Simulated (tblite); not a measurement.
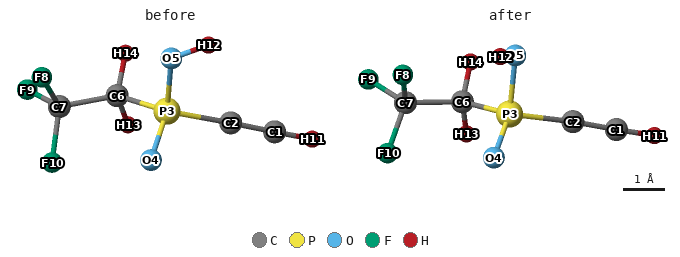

The structure of C₄H₄F₃O₂P before (left) and after (right) a relaxation, at one scale.

A ball-and-stick model, seen from a free direction.

Level of theory: GFN2-xTB geometry optimisation, gas phase in tblite 0.8.0. 

> Describe what moved and what it gained.

The energy falls by 87.4 kJ/mol in 103 geometry steps. The largest move after the best rigid fit is that of H12, 1.26 Å. Largest moves by element: H 1.26 Å, F 0.53 Å, O 0.44 Å, C 0.24 Å, P 0.10 Å. Near-neighbour distances that change, for instance: P3–O5 1.693 → 1.597 Å, C7–F10 1.394 → 1.331 Å, C7–F9 1.400 → 1.345 Å, C6–H13 1.131 → 1.089 Å. Bond angles that change, for instance: P3–C6–C7 114.3° → 106.4°, C2–P3–O5 110.6° → 102.9°, O4–P3–O5 106.3° → 113.9°. Among other motions, groups turn about P3–O5 by about 125°.

The GFN2-xTB geometry optimisation behind this (14 atoms in its input) took 0.75 s of wall time on one thread of Arm Neoverse V1, with a peak memory of 0.18 GiB. The host was shared, so the time is rough.
